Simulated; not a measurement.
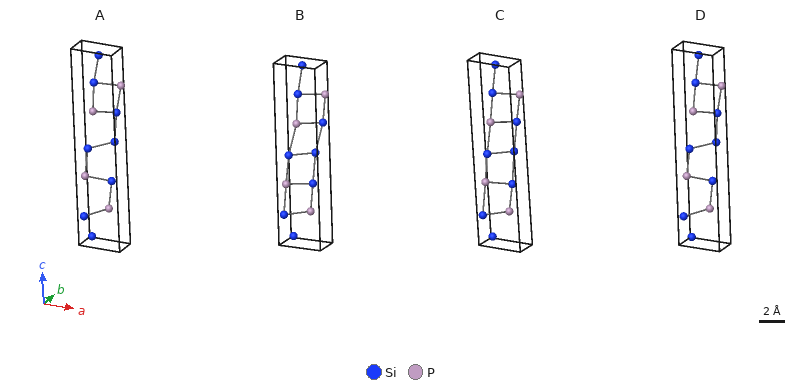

4 geometries from one relaxation of crystalline Si2P (a generated structure, set up in P1) (coarse preliminary run), in shuffled order. Style: ball-and-stick. Shown: the cell of the calculation, slightly off an axis.

Theory: DFT PBE, scalar-relativistic, plane waves, PAW. Set-up: plane-wave cutoff 420 eV; k-point mesh 6 × 6 × 1; occupations gaussian; smearing width 0.1 eV; no spin polarisation; cell and atoms relaxed; force threshold 0.04 eV/Å; at most 70 steps.

### Order the frames from highest to lowest energy.

B, C, D, A. They are steps 0, 5, 8, 16, at +38.1 meV per atom, +26.0 meV per atom, +6.4 meV per atom relative to the last. After 12 accepted moves (16 points after the start) the energy has fallen by 38.1 meV per atom. Largest force component: 0.29 eV/Å at the start, 0.037 eV/Å at the end. The pressure goes from 0.42 to 0.05 GPa. The line search rejected the trial steps at points 2, 10, 13 of the run, counted from 0. The SCF was repeated once at an unchanged geometry on a basis and grid sized afresh for the cell, which shifted the energy by 0.6 meV per atom at most. The largest move relative to the cell is that of a Si atom, 0.41 Å roughly along [2 3 1]. By element the largest moves are Si 0.41 Å, P 0.36 Å. The volume changes by +6.3 %, with a 3.518 → 3.509 Å (−0.3 %), b 3.520 → 3.508 Å (−0.3 %), c 15.470 → 16.616 Å (+7.4 %), α 96.0° → 94.4°, β 94.3° → 96.7°, γ 90.1° → 94.2°. Some distances before and after: P–Si 2.548 → 3.295 Å, Si–Si 2.583 → 3.251 Å, P–Si 3.007 → 3.543 Å, P–Si 2.670 → 3.186 Å. Among the angles between lasting bonds that change: P–Si–P 177.9° → 156.5°, Si–P–Si 177.9° → 156.5°, Si–Si–Si 81.6° → 102.1°. The space group, which depends on the tolerance, stays P1 (No. 1). The run took 4.9 min on 1 thread of AMD EPYC 7R43 64-Core Processor (Zen 3), on a shared host, peak memory 0.46 GiB.
